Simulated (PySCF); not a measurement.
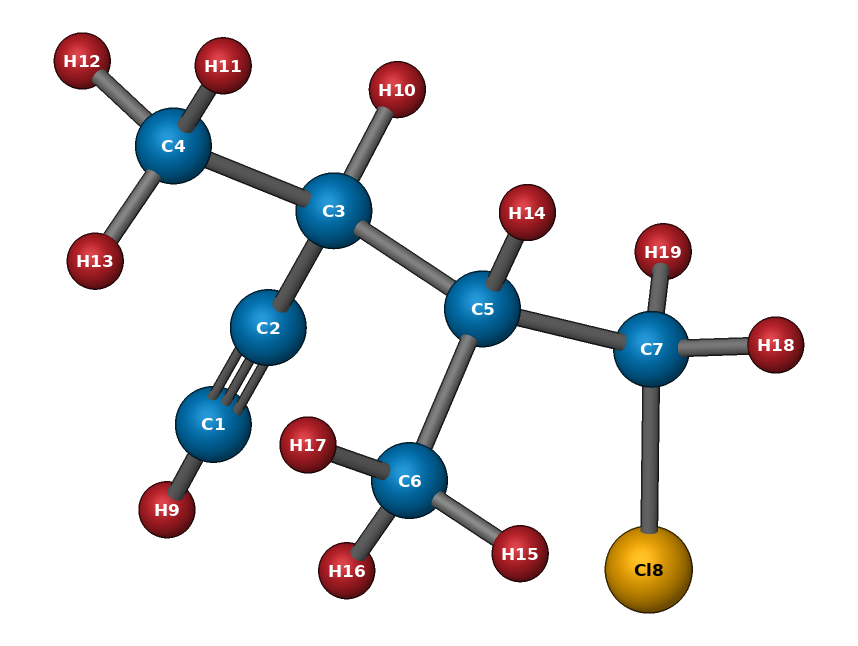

The questions are on isotropic NMR shieldings of the C atoms. Geometry: an image of a reaction path computed with GFN2-xTB, not a minimum. Level of theory: GIAO PBE0/pcSseg-1 NMR shielding, non-relativistic, gas phase (PySCF 2.14.0).

List the isotropic NMR shieldings of the C atoms.

```csv
atom,σ (ppm)
C1,106.7
C2,97.4
C3,151.8
C4,164.6
C5,146.3
C6,173.6
C7,129.9
```

Cost: the PBE0/pcSseg-1 NMR shielding run behind this (19 atoms in its input) needed 85 s of wall time on one thread (processor not recorded).
